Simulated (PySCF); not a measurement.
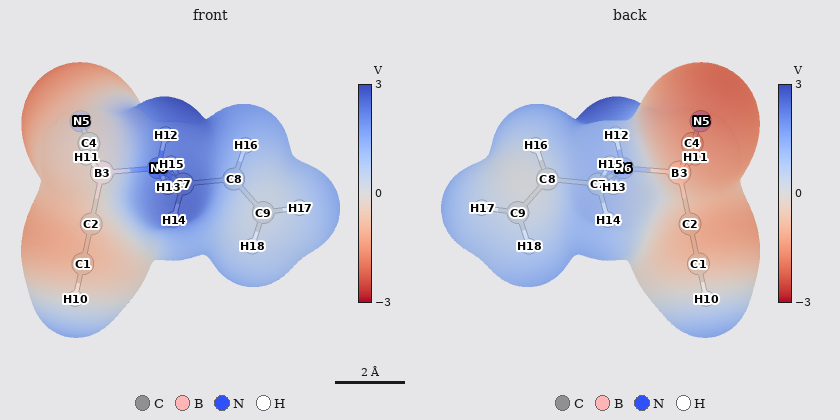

C₆H₉BN₂. The molecular electrostatic potential painted on the density surface at 0.002 e/bohr³, seen from the front and from behind; the colour scale runs from red (negative) to blue (positive).

Geometry: GFN2-xTB.

The calculation used PySCF, PBE0/pcSseg-1, SCF density, gas phase, non-relativistic.

```csv
atom,x (Å),y (Å),z (Å)
C,2.3792,-2.0672,-0.6123
C,2.1202,-0.8962,-0.6733
B,1.7879,0.6161,-0.7484
C,2.0643,1.3318,0.6047
N,2.2339,1.8801,1.6000
N,0.1556,0.7355,-0.9701
C,-0.6391,0.1323,0.1110
C,-2.1109,0.2697,-0.1277
C,-2.9634,-0.7367,-0.0911
H,2.6178,-3.0904,-0.5597
H,2.3013,1.1799,-1.6674
H,-0.0708,1.7243,-1.0582
H,-0.0577,0.2762,-1.8533
H,-0.3509,-0.9180,0.1930
H,-0.3588,0.6343,1.0432
H,-2.4589,1.2755,-0.3308
H,-4.0181,-0.5981,-0.2541
H,-2.6401,-1.7429,0.1180
```

**Where is the surface potential most negative and most positive?**

The most negative region (about −2.2 V) lies over N5, the most positive (about +2.8 V) over H12. N5 is a likely acceptor of a hydrogen bond.

Run time: the PBE0/pcSseg-1 NMR shielding run behind this (18 atoms in its input) needed 33 s on one thread of Intel Xeon 6975P-C, with a peak memory of 0.86 GiB. The host was shared, so the time is rough.
